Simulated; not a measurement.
# Hybrid functionals on random alloy of the polar orthorhombic (Pca2_1) HfO2-TiO2 line, x = 0.5 (96 atoms), part 2 of 3

What does exact exchange change in random alloy of the polar orthorhombic (Pca2_1) HfO2-TiO2 line, x = 0.5 (96 atoms)?

Kohn-Sham DFT, PBE, PAW (set soft_2), plane waves.

The cell: 16 Ti, 16 Hf and 64 O. The host structure and its lattice constant were typed by rule, without a check against the phase diagram. Sampling is at Γ alone, for a cell whose shortest periodic width is 10 Å. No spin–orbit coupling is included.

So far. Step 2 (Plane-wave single point): The r.m.s. force component of 0.86 eV/Å and the pressure of 4.4 GPa set the scale for the differences below.

## 3. Functional HSE06

HSE06 mixes in a quarter of exact exchange at short range, which counters self-interaction, at a higher cost.

This step: Kohn-Sham DFT, HSE06, PAW (set soft_2), plane waves.

File input.yaml:

```yaml
crystal:
  lattice:
    - [10.2765, 0.0, 0.0]
    - [0.0, 9.8475, 0.0]
    - [0.0, 0.0, 9.906]
  atoms:
    [... the 96 atom lines of step 2 ...]
kpoints:
  mp_grid: { grid: [1, 1, 1] }
hamiltonian:
  xc: hse06
scf:
  occupations: { method: fixed }
output:
  forces: true
  stress: true
  populations: true
  dos:
    method: { smearing: { sigma: 0.08 } }
    de: 0.1
    projected: { site_lists: { Hf: [Hf], O: [O], Ti: [Ti] } }
  eigenvalues: true
```

The run is started by

```
$ dft run input.yaml --threads 4 --pin off --max-ram 8192MiB --backend cpu --events-out ev --progress --plain --runs-dir out
```

Numbers of over 12 decimals in the logs are rounded to 6 here.

The log of the run:

```text
Warning: output.stress: scf.convergence.dr2_threshold = 1e-7 eV (the SCF's general default) is looser than the 1.6e-9 eV advised for a printed stress (1e-10 eV for each atom of the cell: 96, of which 16 are counted). What an SCF threshold leaves in a stress goes as its square root, and in the free energy as the threshold itself, and one threshold admits the most on a small cell: [...]
Warning: output.stress: scf.exx.energy_threshold = 1e-6 eV is looser than the 1.6e-7 eV advised for a stress under a hybrid functional (1e-8 eV for each atom of the cell: 96, of which 16 are counted). Every SCF of the exchange loop can meet its threshold on dr2 while the loop round them stops early: [...]
exact exchange: scf.exx.singularity resolves to wigner_seitz, which cuts the screened interaction at the faces of the exchange supercell's Wigner-Seitz cell, so that each pair interacts once, at the shortest of its separations (the periodic images that this leaves out come, [...]
[...]
davidson cushion auto → on  (no smearing: the cushion is to keep the highest requested band from converging to the state above it; pin scf.eigensolver.cushion to override)
Crystal: 96 atoms, lattice volume = 1002.466 Å³
Basis set: ecut = 420 eV, 19575 PW (Γ), exchange–correlation on 144×144×144 points (8 copies of the dense FFT grid, shifted against one another)
Bands: 596, of which v1, the nominal top of the filled ones, is band 496 counted from 1 (495 counted from 0)
Symmetry: 1 space group operations
[...]
k-points: 1
[...]
SCF iter   1: F=—  HF=-327991.974835 eV  |F-HF|=—  |Δ(HF+E_count)|=         —  Δρ=5.97e-3  dr2=4.08e-1  ethr=1.77e-3  ⟨swp⟩=5.0  Hψ=2458  notcnv=0
[...]
SCF iter   6: F=—  HF=-327991.952406 eV  |F-HF|=—  |Δ(HF+E_count)|=   1.70e-4  Δρ=2.51e-4  dr2=5.85e-4  ethr=4.68e-7  ⟨swp⟩=3.0  Hψ=1390  notcnv=0
SCF iter   7: F=-327991.952518 eV  HF=-327991.952530 eV  |F-HF|=1.18e-5  |Δ(HF+E_count)|=   1.24e-4  Δρ=1.28e-4  dr2=1.04e-4  ethr=5.89e-8  ⟨swp⟩=3.0  Hψ=1436  notcnv=0
SCF 1 stopped early in 7 iterations: F = -327991.952518 eV  dr2 = 1.04e-4
[...]
Exchange kernel: α = 0.2500, screened, ω = 0.2079 Å⁻¹, Wigner–Seitz truncation, v(0) = 905.9636 eV·Å³, q-mesh 1×1×1, nearest image of the exchange supercell L = 9.85 Å, pair-density grid 50×48×48, without the augmentation charges, whose exchange is taken in its separable form (sized by the pseudopotential files, [...]
Frozen-core exchange: fock
SCF iter   1: F=—  HF=-327985.100545 eV  |F-HF|=—  |Δ(HF+E_count)|=         —  Δρ=3.31e-2  dr2=1.74e1  ethr=1.05e-7  ⟨swp⟩=8.0  Hψ=3915  notcnv=0
[...]
SCF iter  10: F=—  HF=-327981.149798 eV  |F-HF|=—  |Δ(HF+E_count)|=   9.92e-4  Δρ=2.58e-4  dr2=8.83e-4  ethr=1.78e-8  ⟨swp⟩=4.0  Hψ=1623  notcnv=0
SCF iter  11: F=-327981.149583 eV  HF=-327981.149636 eV  |F-HF|=5.24e-5  |Δ(HF+E_count)|=   1.62e-4  Δρ=6.84e-5  dr2=8.19e-5  ethr=1.78e-8  ⟨swp⟩=4.0  Hψ=1647  notcnv=0
SCF 2 stopped early in 11 iterations: F = -327981.149583 eV  dr2 = 8.19e-5
  Residual-converged pass: ⟨swp⟩=3.0  Hψ=1708  notcnv=0  max |occ|·‖R‖ = 5.7e-6 eV (tolerance 6.7e-6 eV)  dr2=8.18e-5  dr2_onsite=6.80e-6  max |Δocc| = 0.0e0
[...]
hybrid outer 1: dexx = +7.709e-1 eV, tail = 8.95e-3 eV
[...]
Frozen-core exchange: fock
SCF iter   1: F=—  HF=-327981.120456 eV  |F-HF|=—  |Δ(HF+E_count)|=         —  Δρ=1.38e-4  dr2=1.45e-4  ethr=4.51e-6  ⟨swp⟩=3.0  Hψ=1314  notcnv=0
[...]
SCF iter   9: F=—  HF=-327981.120566 eV  |F-HF|=—  |Δ(HF+E_count)|=   1.54e-7  Δρ=2.31e-6  dr2=7.51e-8  ethr=9.16e-12 (applied; sched 1.03e-12)  ⟨swp⟩=9.0  Hψ=1532  notcnv=0
SCF iter  10: F=-327981.120566 eV  HF=-327981.120566 eV  |F-HF|=1.46e-9  |Δ(HF+E_count)|=   1.57e-8  Δρ=4.42e-7  dr2=2.21e-9  ethr=8.19e-12 (applied; sched 1.03e-12)  ⟨swp⟩=3.0  Hψ=1317  notcnv=0
SCF 3 converged in 10 iterations: F = -327981.120566 eV  dr2 = 2.21e-9
[...]
hybrid outer 2: dexx = +7.940e-5 eV, tail = 1.43e-6 eV, Δε = 7.12e-3 eV (about 1.75e-4 eV left of the loop's levels), ΔF = 1.88e-2 eV/Å (tail 2.96e-3)
[...]
Frozen-core exchange: fock
SCF iter   1: F=—  HF=-327981.120555 eV  |F-HF|=—  |Δ(HF+E_count)|=         —  Δρ=3.59e-6  dr2=1.52e-7  ethr=7.19e-10  ⟨swp⟩=7.0  Hψ=1385  notcnv=0
[...]
SCF iter   3: F=-327981.120555 eV  HF=-327981.120555 eV  |F-HF|=9.31e-10  |Δ(HF+E_count)|=   1.46e-8  Δρ=6.48e-7  dr2=9.99e-9  ethr=8.40e-12 (applied; sched 6.74e-12)  ⟨swp⟩=3.0  Hψ=1335  notcnv=0
SCF 4 converged in 3 iterations: F = -327981.120555 eV  dr2 = 9.99e-9
[...]
hybrid SCF converged: 3 outer / 24 inner (+7 warm-up), last move |dexx| = 3.90e-8 eV, tail = 2.29e-8 eV
Stability not checked: this state was not tested for a lower state beside it, because the functional holds exact exchange (a hybrid, or Hartree-Fock), whose exchange loop this test does not read (fock_operator; see scf.lower_state_search)
Free energy (F): -327981.120555 eV
Frozen-core exchange: fock
[...]
Internal energy: -327981.120555 eV  (E = F + TS)
E sigma→0 (E₀):  -327981.120555 eV
Fermi energy:    11.857250 eV
[...]
Σ components = -327981.120555   (vs F -327981.120555, Δ=0.00e0)
--- Forces (eV/Å), atoms counted from 1 ---
  atom   1  Ti    -0.46041083     0.29618908    -0.04646017
  atom   2  Hf     0.90167675    -1.03114338     1.76316050
  atom   3  Hf    -1.08687006     0.67783512    -1.05115909
  atom   4  Hf     0.10956160    -0.14715452     1.62675871
[...]
atom  96  O      0.15150239     0.54484612     1.38264232
  max |Σ_I F_I| component: 3.86e-4 eV/Å
--- Stress (GPa, compression-positive) ---
       -2.610425       0.228254       0.098519
        0.228254      -4.145952       0.242577
        0.098519       0.242577      -2.550174
  P = ⅓ Tr σ = -3.1022 GPa (-31.022 kbar)
--- Band table (eV) ---
[...]
--- Löwdin populations: 96 sites ---
  site symbol       q [e]
     0     Ti     10.3930
     1     Hf     24.4985
     2     Hf     24.4893
[...]
95      O      6.7294
  spilling = 0.003355 (of n_electrons = 992.000000)
```

Wall time 3.7 min (4 threads of AMD EPYC 9B45 (Zen 5), shared host); peak memory 4.7 GiB.

The program notes that the exchange threshold is loose for the stress and the SCF threshold is loose for the stress.

Forces differ from the reference by 106 meV/Å r.m.s., 12 % of their size; the pressure by -7.5 GPa and the gap by +1.5 eV. It took 3.7 min and 31 cycles; the reference's time can't be set against it, since the two runs asked for unlike analyses.

Numbers from this run:

```yaml
free_energy: -327981.1206 eV
free_energy_per_atom: -3416.4700 eV/atom
scf_cycles: 31
pressure: -3.102 GPa
r_m_s_force_component: 0.9341 eV/Å
longest_force: 3.136 eV/Å
fermi_energy: 11.86 eV
spacing_of_highest_filled_and_lowest_empty_level: 3.481 eV
spilling_of_the_projection: 0.003355
```

Length of the force by element and coordination:

```tsv
element	coordination	atoms	mean length of the force (eV/Å)	spread	least	most
Hf	all	16	1.26	0.553	0.410	2.23
O	all	64	1.65	0.717	0.270	3.14
O	3	32	1.81	0.819	0.314	3.14
O	4	32	1.48	0.551	0.270	2.63
Ti	all	16	0.900	0.308	0.454	1.60
```

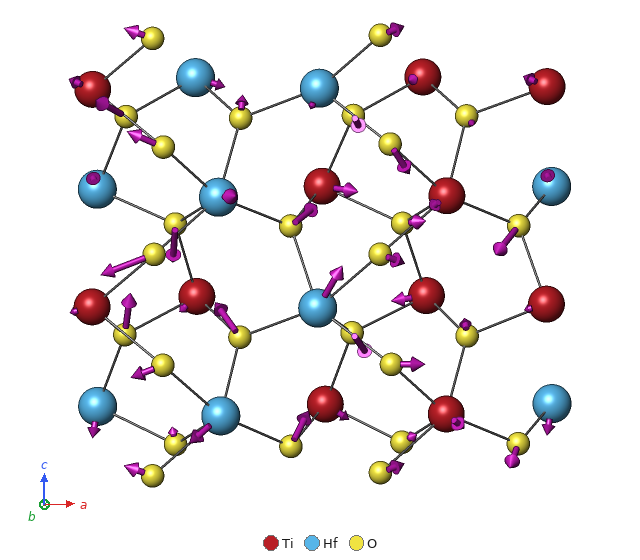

Forces as arrows; the longest in the cell is 3.14 eV/Å. Drawn is a slice 4 Å thick, seen along the normal of the ac plane.

Löwdin charges by element and coordination (they lack the spilled electrons, 0.035 e an atom on average):

```tsv
element	coordination	atoms	mean charge (e)	spread	least	most
Hf	all	16	1.50	0.0085	1.49	1.52
O	all	64	-0.725	0.0115	-0.750	-0.704
O	3	32	-0.722	0.0111	-0.749	-0.704
O	4	32	-0.728	0.0111	-0.750	-0.704
Ti	all	16	1.61	0.0034	1.60	1.61
```

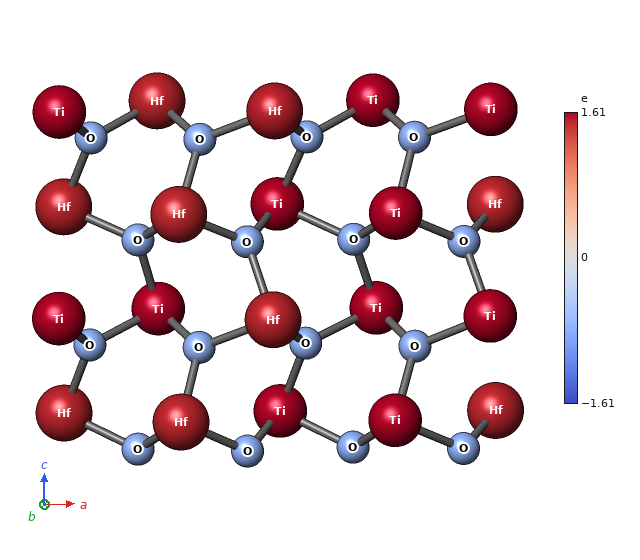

Atoms coloured by Löwdin charge. Drawn is a slice 4 Å thick, seen along the normal of the ac plane.

States in the cell by windows of 1 eV, zero at the Fermi level; the larger projections on atomic orbitals stand beside the total:

```tsv
from (eV)	to (eV)	total	O p	Ti d	Hf d
-10	-7	0.0	0.0	0.0	0.0
-7	-6	5.3	3.7	0.3	0.8
-6	-5	47.5	35.0	3.9	6.2
-5	-4	68.6	50.2	7.9	7.2
-4	-3	65.9	53.0	5.0	3.9
-3	-2	69.7	58.5	5.3	3.3
-2	-1	72.6	63.4	4.2	2.7
-1	0	53.6	49.6	1.9	1.0
0	1	0.7	0.7	0.0	0.0
1	3	0.0	0.0	0.0	0.0
3	4	33.8	2.5	30.0	0.7
4	5	57.9	7.1	46.8	1.6
```

The curve was stored every 0.100 eV, coarse against its broadening of 0.08 eV, so these counts are rough.

With fixed occupations the program's Fermi level is the highest filled level; weight inside the gap is the broadening of levels at its edges.

Between -26 and -10 eV lie 352 more states.

The stored curve holds about 736 of the 992 electrons; the rest, give or take the few that broadening carries across the Fermi level, lie in deeper levels below its range.

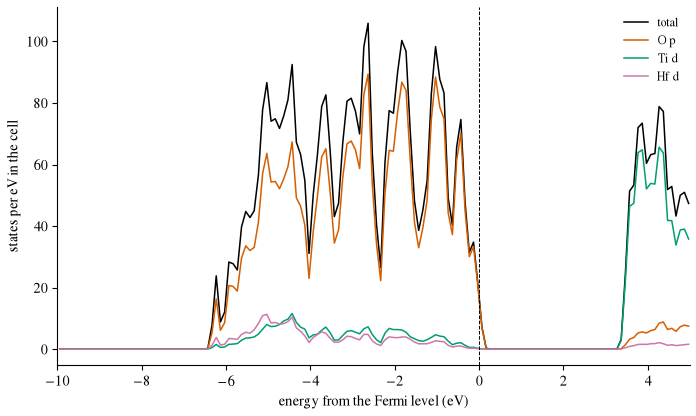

Total and projected density of states, with the broadening of the input.

The levels nearest the highest filled one (over half full), pooled over k-points and spins:

```tsv
level less the highest filled one (eV)	occupation
-0.335	2
-0.264	2
-0.191	2
-0.130	2
-0.103	2
0	2
3.48	0
3.56	0
3.57	0
3.58	0
3.65	0
3.69	0
```

## 4. Functional r2SCAN (500 eV)

The meta-GGA r2SCAN uses the kinetic energy density as well as the density and its gradient. Besides, the cutoff goes from 420 to 500 eV.

This step: Kohn-Sham DFT, r2SCAN, PAW (set soft_2), plane waves.

input.yaml, as its differences from that of step 3:

```diff
@@ -10,3 +10,3 @@
 hamiltonian:
-  xc: hse06
+  xc: r2scan
 scf:
```

The log of the run:

```text
[...]
Crystal: 96 atoms, lattice volume = 1002.466 Å³
Basis set: ecut = 500 eV, 25375 PW (Γ), exchange–correlation on 300×288×300 points (64 copies of the dense FFT grid, shifted against one another)
Bands: 596, of which v1, the nominal top of the filled ones, is band 496 counted from 1 (495 counted from 0)
Symmetry: 1 space group operations
[...]
k-points: 1
[...]
SCF iter   1: F=—  HF=-328349.690053 eV  |F-HF|=—  |Δ(HF+E_count)|=         —  Δρ=2.41e-2  dr2=7.83e0  dr2_τ=6.57e0  ethr=1.77e-3  ⟨swp⟩=4.0  Hψ=1719  notcnv=0  defer=85
[...]
SCF iter  11: F=—  HF=-328350.574805 eV  |F-HF|=—  |Δ(HF+E_count)|=   2.67e-8  Δρ=4.03e-6  dr2=1.64e-7  dr2_τ=2.28e-8  ethr=1.01e-11  ⟨swp⟩=10.0  Hψ=2751  notcnv=0
SCF iter  12: F=-328350.574804 eV  HF=-328350.574804 eV  |F-HF|=2.15e-9  |Δ(HF+E_count)|=   1.82e-8  Δρ=1.05e-6  dr2=1.09e-8  dr2_τ=1.36e-9  ethr=1.01e-11  ⟨swp⟩=3.0  Hψ=1586  notcnv=0
SCF 1 converged in 12 iterations: F = -328350.574804 eV  dr2 = 1.09e-8
[...]
SCF converged after 12 iterations
Free energy (F): -328350.574804 eV
[...]
Internal energy: -328350.574804 eV  (E = F + TS)
E sigma→0 (E₀):  -328350.574804 eV
Fermi energy:    12.521258 eV
[...]
Σ components = -328350.574804   (vs F -328350.574804, Δ=0.00e0)
--- Forces (eV/Å), atoms counted from 1 ---
  atom   1  Ti    -0.53596781     0.31369757    -0.10207699
  atom   2  Hf     0.92910483    -1.01991807     1.67357763
  atom   3  Hf    -1.13227547     0.62324081    -1.05553099
  atom   4  Hf     0.09111937    -0.12913291     1.52897164
[...]
atom  96  O      0.16544808     0.43703938     1.27566114
  max |Σ_I F_I| component: 1.60e-5 eV/Å
--- Stress (GPa, compression-positive) ---
       -0.910416       0.221655       0.103956
        0.221656      -2.426037       0.250884
        0.103956       0.250885      -0.962340
  P = ⅓ Tr σ = -1.4329 GPa (-14.329 kbar)
--- Band table (eV) ---
[...]
--- Löwdin populations: 96 sites ---
  site symbol       q [e]
     0     Ti     10.4914
     1     Hf     24.5465
     2     Hf     24.5372
[...]
95      O      6.6992
  spilling = 0.002981 (of n_electrons = 992.000000)
```

Wall time 24 s (4 threads); peak memory 3.3 GiB.

Forces differ from the reference by 35 meV/Å r.m.s., 4.1 % of their size; the pressure by -5.8 GPa and the gap by +0.31 eV. It took 24 s and 12 cycles; the reference's time can't be set against it, since the two runs asked for unlike analyses.

## 5. Functional LDA

LDA has no gradient correction and tends to overbind.

This step: Kohn-Sham DFT, LDA, PAW (set soft_2), plane waves.

input.yaml, as its differences from that of step 4:

```diff
@@ -10,3 +10,3 @@
 hamiltonian:
-  xc: r2scan
+  xc: lda
 scf:
```

The log of the run:

```text
[...]
Crystal: 96 atoms, lattice volume = 1002.466 Å³
Basis set: ecut = 420 eV, 19575 PW (Γ)
Bands: 596, of which v1, the nominal top of the filled ones, is band 496 counted from 1 (495 counted from 0)
Symmetry: 1 space group operations
[...]
k-points: 1
[...]
SCF iter   1: F=—  HF=-322522.488994 eV  |F-HF|=—  |Δ(HF+E_count)|=         —  Δρ=2.37e-2  dr2=5.40e0  ethr=1.77e-3  ⟨swp⟩=4.0  Hψ=1689  notcnv=0  defer=85
[...]
SCF iter  11: F=—  HF=-322521.347265 eV  |F-HF|=—  |Δ(HF+E_count)|=   1.47e-7  Δρ=5.23e-6  dr2=2.67e-7  ethr=1.41e-10  ⟨swp⟩=2.0  Hψ=933  notcnv=0  defer=86
SCF iter  12: F=-322521.347264 eV  HF=-322521.347264 eV  |F-HF|=4.38e-8  |Δ(HF+E_count)|=   1.25e-8  Δρ=2.53e-6  dr2=6.66e-8  ethr=1.01e-11  ⟨swp⟩=11.0  Hψ=2437  notcnv=0
SCF 1 converged in 12 iterations: F = -322521.347264 eV  dr2 = 6.66e-8
[...]
SCF converged after 12 iterations
Free energy (F): -322521.347264 eV
[...]
Internal energy: -322521.347264 eV  (E = F + TS)
E sigma→0 (E₀):  -322521.347264 eV
Fermi energy:    12.483047 eV
[...]
Σ components = -322521.347264   (vs F -322521.347264, Δ=0.00e0)
--- Forces (eV/Å), atoms counted from 1 ---
  atom   1  Ti    -0.41812857     0.27831080    -0.15674594
  atom   2  Hf     0.79330939    -0.98755873     1.51730654
  atom   3  Hf    -0.98966643     0.54332161    -1.00290252
  atom   4  Hf     0.01250918    -0.09619185     1.38334089
[...]
atom  96  O      0.17903781     0.47009028     1.22479951
  max |Σ_I F_I| component: 1.21e-4 eV/Å
--- Stress (GPa, compression-positive) ---
       -9.528807       0.205774       0.099544
        0.205774     -11.074978       0.221419
        0.099544       0.221419      -9.562856
  P = ⅓ Tr σ = -10.0555 GPa (-100.555 kbar)
--- Band table (eV) ---
[...]
--- Löwdin populations: 96 sites ---
  site symbol       q [e]
     0     Ti     10.6270
     1     Hf     24.6997
     2     Hf     24.6895
[...]
95      O      6.6263
  spilling = 0.002983 (of n_electrons = 992.000000)
```

The job ended after 11 s (4 threads; peak memory 1.8 GiB; 38 s of CPU time).

Forces differ from the reference by 75 meV/Å r.m.s., 8.8 % of their size; the pressure by -14 GPa and the gap by -0.069 eV.

## 6. Functional PBEsol

PBEsol restores the gradient expansion of exchange for slowly varying densities and usually gives shorter bonds in solids than PBE.

This step: Kohn-Sham DFT, PBEsol, PAW (set soft_2), plane waves.

input.yaml, as its differences from that of step 5:

```diff
@@ -10,3 +10,3 @@
 hamiltonian:
-  xc: lda
+  xc: pbesol
 scf:
```

The log of the run:

```text
[...]
Crystal: 96 atoms, lattice volume = 1002.466 Å³
Basis set: ecut = 420 eV, 19575 PW (Γ), exchange–correlation on 144×144×144 points (8 copies of the dense FFT grid, shifted against one another)
Bands: 596, of which v1, the nominal top of the filled ones, is band 496 counted from 1 (495 counted from 0)
Symmetry: 1 space group operations
[...]
k-points: 1
[...]
SCF iter   1: F=—  HF=-325190.224482 eV  |F-HF|=—  |Δ(HF+E_count)|=         —  Δρ=2.07e-2  dr2=3.72e0  ethr=1.77e-3  ⟨swp⟩=4.0  Hψ=1689  notcnv=0  defer=85
[...]
SCF iter  11: F=—  HF=-325189.410380 eV  |F-HF|=—  |Δ(HF+E_count)|=   1.83e-8  Δρ=5.31e-6  dr2=2.95e-7  ethr=1.21e-10  ⟨swp⟩=2.0  Hψ=977  notcnv=0  defer=86
SCF iter  12: F=-325189.410380 eV  HF=-325189.410380 eV  |F-HF|=6.17e-9  |Δ(HF+E_count)|=   2.90e-8  Δρ=2.01e-6  dr2=4.46e-8  ethr=1.01e-11  ⟨swp⟩=10.0  Hψ=2383  notcnv=0
SCF 1 converged in 12 iterations: F = -325189.410380 eV  dr2 = 4.46e-8
[...]
SCF converged after 12 iterations
Free energy (F): -325189.410380 eV
[...]
Internal energy: -325189.410380 eV  (E = F + TS)
E sigma→0 (E₀):  -325189.410380 eV
Fermi energy:    12.733664 eV
[...]
Σ components = -325189.410380   (vs F -325189.410380, Δ=0.00e0)
--- Forces (eV/Å), atoms counted from 1 ---
  atom   1  Ti    -0.46192215     0.28564925    -0.15055015
  atom   2  Hf     0.82412975    -1.03468270     1.54427129
  atom   3  Hf    -1.04488658     0.52685384    -1.03686261
  atom   4  Hf     0.05213345    -0.08321504     1.40222065
[...]
atom  96  O      0.15048590     0.42898806     1.27530726
  max |Σ_I F_I| component: 1.60e-4 eV/Å
--- Stress (GPa, compression-positive) ---
       -2.965075       0.212412       0.101848
        0.212412      -4.373894       0.239107
        0.101848       0.239107      -3.056852
  P = ⅓ Tr σ = -3.4653 GPa (-34.653 kbar)
--- Band table (eV) ---
[...]
--- Löwdin populations: 96 sites ---
  site symbol       q [e]
     0     Ti     10.6051
     1     Hf     24.6755
     2     Hf     24.6657
[...]
95      O      6.6377
  spilling = 0.002999 (of n_electrons = 992.000000)
```

Run time: 12 s. Hardware: 4 threads; peak memory 1.9 GiB; 41 s of CPU time.

Forces differ from the reference by 41 meV/Å r.m.s., 4.8 % of their size; the pressure by -7.9 GPa and the gap by -0.02 eV.

## 7. Cost against change

Differences are against the plane-wave reference (Kohn-Sham DFT, PBE, PAW (set soft_2), plane waves), whose r.m.s. force component is 0.856 eV/Å. Times are for 4 threads of AMD EPYC 9B45 (Zen 5), shared host. The reference's time includes grids, which some other runs skip.

```tsv
run	Δ force, r.m.s. (meV/Å)	share of r.m.s. force (%)	Δ pressure (GPa)	Δ gap (eV)	cycles	time	host memory (GiB)
reference	-	-	-	-	11	11 s	1.9
functional HSE06	106	12.4	-7.51	1.49	31	3.7 min	4.7
functional r2SCAN (500 eV)	35.0	4.08	-5.84	0.312	12	24 s	3.3
functional LDA	75.3	8.80	-14.5	-0.0693	12	11 s	1.8
functional PBEsol	41.4	4.84	-7.87	-0.02	12	12 s	1.9
```

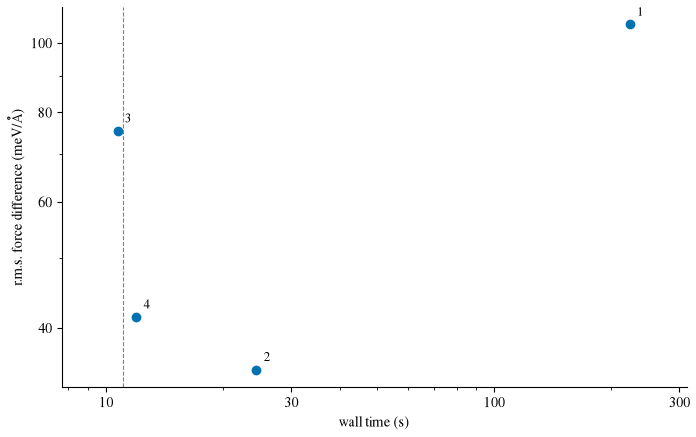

Force difference from the reference against wall time; the dashed line marks the reference's time. Points: 1 functional HSE06; 2 functional r2SCAN (500 eV); 3 functional LDA; 4 functional PBEsol.

(Part 2 of 3 ends here.)

[Logs are printed without paths, hosts, clocks, repeated set-up lines and the standing remarks that a program may print on its own settings, such as how far it seeks lower states.]

[Hosts, paths, dates, database ids (printed as entryN), source tags and the programs' standing remarks are cut or masked in the printed files.]
